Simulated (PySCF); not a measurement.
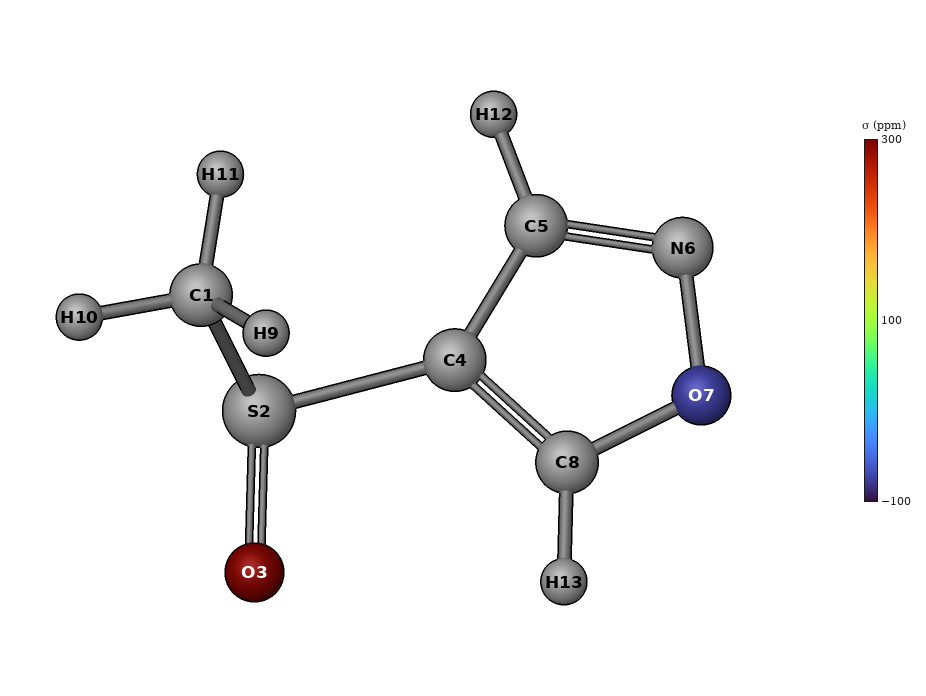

Atoms are coloured by their isotropic NMR shieldings (O only, the others grey). The geometry was computed by an optimisation with PBE0-D3(BJ)/def2-SVP. No frequency run is at hand to confirm it as a minimum. Level of theory: GIAO PBE0/pcSseg-1 NMR shielding, non-relativistic, IEF-PCM benzene (PySCF 2.14.0).

List the isotropic NMR shieldings of the O atoms.

```tsv
atom	σ (ppm)
O3	296.2
O7	−74.5
```

Run time: the PBE0/pcSseg-1 NMR shielding run behind this (13 atoms in its input) took 60 s of wall time on one thread (processor not recorded).
